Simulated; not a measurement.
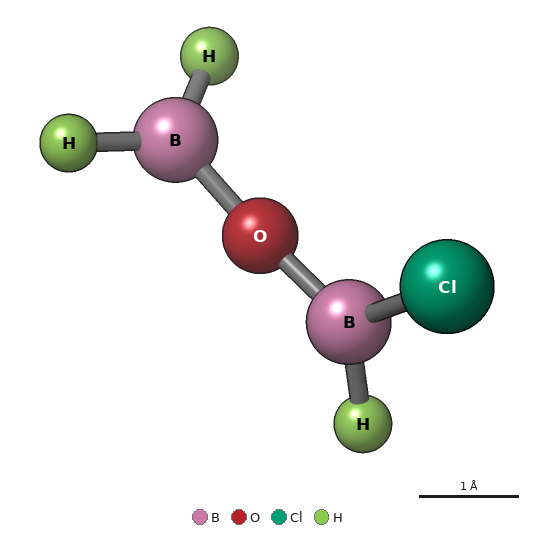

Ball-and-stick drawing of a structure.

The computed structure is the end point of a PBE0-D4/def2-TZVP optimisation. No frequency run is at hand to confirm it as a minimum.

> Give the formula.

B2ClH3O, 7 atoms: 2 boron, 1 chlorine, 3 hydrogen and 1 oxygen.

> How many sets of symmetry-equivalent atoms are there?

6: 1 B, 1 O, 1 B, 1 Cl, 2 H, 1 H.

> Describe its rings.

It has no ring.

> Write the SMILES.

BOBCl

> Name functional groups in it.

Among them: B–H bond.

The PBE0-D4/def2-TZVP relaxation behind this (7 atoms in its input) needed 17 s on 2 threads of Arm Neoverse V2. The host was shared with other jobs. The program was a development build.
